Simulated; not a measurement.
# Single-point calculation of ZnSe

System: ZnSe (P4/mmm, 2 atoms in the cell).
Method: DFT, PBE, plane waves, PAW (unnamed code).

The structure was made by a generator, so it may or may not be a known phase. The run did not end well.

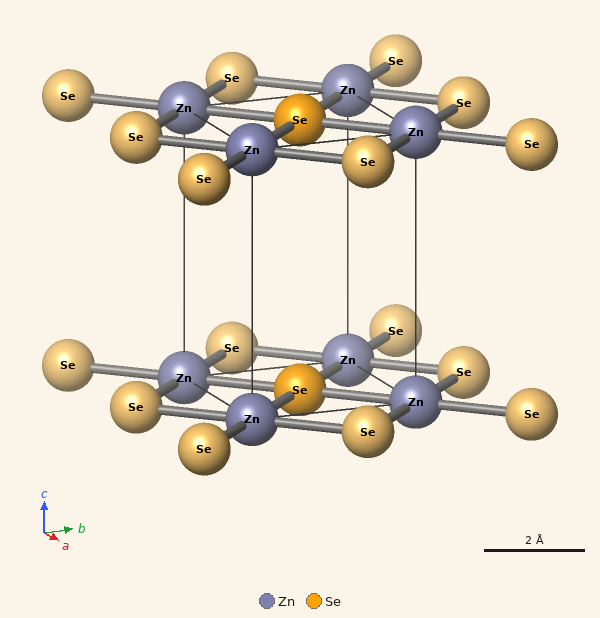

**Figure 1.** The input geometry (ball-and-stick view of the cell of the calculation, seen slightly off an axis; neighbours outside the cell are drawn fainter). An atom can appear more than once, as a periodic image. Near neighbours in the periodic cell (some may lie outside the picture): Zn has 4 Se at 2.53 Å; Se has 4 Zn at 2.53 Å.

### Input
```yaml
crystal:
  lattice:
    - [2.5268104085, -2.5268104085, 0.0]
    - [2.5268104085, 2.5268104085, 0.0]
    - [0.0, 0.0, 5.6283417834]
  atoms:
    - { symbol: Zn, position: [0.0, 0.0, 0.0] }
    - { symbol: Se, position: [0.5, 0.5, 0.0] }
kpoints:
  mp_grid: { grid: [16, 16, 10] }
hamiltonian:
  xc: pbe
  pseudopotentials: { kind: paw, source: jth }
scf:
  occupations: { method: gaussian, width: 0.1 }
  algorithm: direct_min
output:
  forces: true
  eigenvalues: true
  stress: true
```

Launched with:
```bash
dft run input.yaml --threads 1 --pin off --max-ram 2560MiB --backend cpu --events-out ev --progress --plain --runs-dir out
```

### The program's output
```
Warning: [file] the checks of this Zn dataset prove no rule for summing its radial tables, as where they were carried onto another mesh than they were made on, and Gregory's rule is taken, under which a leading mesh point left out moves its sums only by what lay on the interval it spanned. That does not make them correct, and they differ from Quantum ESPRESSO's on this file; a re-export a fraction of a mesh step off can move them. hamiltonian.pseudopotentials.radial_quadrature: simpson_from_first_knot sums it by `pw.x`'s rule; on a PAW file no value gives `pw.x`'s numbers. What more to know: hamiltonian.pseudopotentials.radial_quadrature, in the input reference
Warning: [file] the checks of this Se dataset prove no rule for summing its radial tables, as where they were carried onto another mesh than they were made on, and Gregory's rule is taken, under which a leading mesh point left out moves its sums only by what lay on the interval it spanned. That does not make them correct, and they differ from Quantum ESPRESSO's on this file; a re-export a fraction of a mesh step off can move them. hamiltonian.pseudopotentials.radial_quadrature: simpson_from_first_knot sums it by `pw.x`'s rule; on a PAW file no value gives `pw.x`'s numbers. What more to know: hamiltonian.pseudopotentials.radial_quadrature, in the input reference
Engine: dft, aarch64-unknown-linux-gnu
Pseudopotentials: kind: paw
Pseudopotential: Zn, paw, valence charge 12, recommended cutoff 1080 eV (normal), Zn.paw
Pseudopotential: Se, paw, valence charge 6, recommended cutoff 270 eV (normal), Se.paw
Functional definition: PBE
  parameter kappa = 0.804
  parameter beta = 0.06672455060314922
  exchange = pbe_x(kappa = kappa, mu = beta*pi^2/3)
  correlation = pbe_c(beta = beta)
Crystal: 2 atoms, lattice volume = 71.871 Å³
Basis set: ecut = 1080 eV, 5811 PW (Γ), exchange–correlation on 96×96×150 points (8 copies of the dense FFT grid, shifted against one another)
Bands: 13, of which v1, the nominal top of the filled ones, is band 9 counted from 1 (8 counted from 0)
Symmetry: 16 space group operations
Space group: P4/mmm (ITA 123), of the structure as read, at distance tolerance 4.2e-5 Å
k-points: 270 of 2560
Non-local potential: Zn, projectors of the file, l = 0: 2, l = 1: 2, l = 2: 2
Non-local potential: Se, projectors of the file, l = 0: 2, l = 1: 2
PAW form: soft (Blöchl's): semilocal exchange-correlation on the pseudo side does not see the compensation charge
PAW one-centre angular grid: Zn, 590 points (default); XC on 64 Gauss nodes
PAW one-centre angular grid: Se, 110 points (default); XC on 96 Gauss nodes
Initial density: superposition of atomic densities (neutral atoms: chi_scale 0, normalization atom)
Initial wavefunctions: pseudopotential atomic-orbital guess
Functional: x = pbe(κ = 0.804, μ = 0.2195149727645171), c = pbe(β = 0.06672455060314922)
iter 1 solved again at ethr=8.25e-3 eV; its pass at ethr=1.00e-1 eV (dr2=1.49e0 eV) is discarded
SCF iter   1: F=—  HF=-5894.198767 eV  |F-HF|=—  |Δ(HF+E_count)|=         —  Δρ=3.05e-2  dr2=1.50e0  ethr=8.25e-3  ⟨swp⟩=5.7  Hψ=23183  notcnv=6
preconditioner: auto → LDOS  [metal: Δε(μ)=0.053 eV  Ē_g=10.625 eV  σ=0.100 eV  W_gap=0.28  n_scr=14 (ndim 8)  ℏωp=18.6 eV  f_vac=0.316  D(μ)=0.59/eV (n_scr^D=2)  β→1.0]
SCF iter   2: F=—  HF=-5893.880907 eV  |F-HF|=—  |Δ(HF+E_count)|=   3.18e-1  Δρ=1.93e-2  dr2=2.66e-1  ethr=8.25e-3  ⟨swp⟩=3.9  Hψ=10625  notcnv=2  defer=26
preconditioner: auto → none  [insulator: Δε(μ)=0.244 eV  Ē_g=11.800 eV  σ=0.100 eV  W_gap=0.88  n_scr=14 (ndim 8)  ℏωp=18.6 eV  f_vac=0.327  D(μ)=0.27/eV (n_scr^D=0)  ε∞_Penn≈3.5  β→0.5]
iter 3 solved again at ethr=8.14e-6 eV; its pass at ethr=1.48e-3 eV (dr2=1.47e-3 eV) is discarded
SCF iter   3: F=—  HF=-5893.725303 eV  |F-HF|=—  |Δ(HF+E_count)|=   1.56e-1  Δρ=1.45e-3  dr2=8.07e-4  ethr=8.14e-6  ⟨swp⟩=4.2  Hψ=17607  notcnv=0  defer=16
eigensolver tolerance schedule: the retry pair's looser diagonalisation over-reported the residual by 0.81 of it (diagonalisation noise at 0.82 of the residual, at the tolerance the schedule requests for it); recorded, not acted on — ethr = c·dr2/N_el stays at c = 1.0e-1
```

### Outcome

| quantity | value |
| --- | --- |
| outcome | stopped at the time limit |
| space group (tolerance 0.01 Å) | P4/mmm (123) |
| hardware | 1 thread of Arm Neoverse V1, 24 GiB of memory available, shared host |
| wall time | 1.7 min |
| peak memory | 1.8 GiB |

### What went wrong

Settings chosen away from the usual ones: hamiltonian.pseudopotentials set to {"kind": "paw", "source": "jth"}; scf.algorithm set to direct_min; basis.ecutwfc removed. The run was cut off by its time limit, so the output is incomplete.
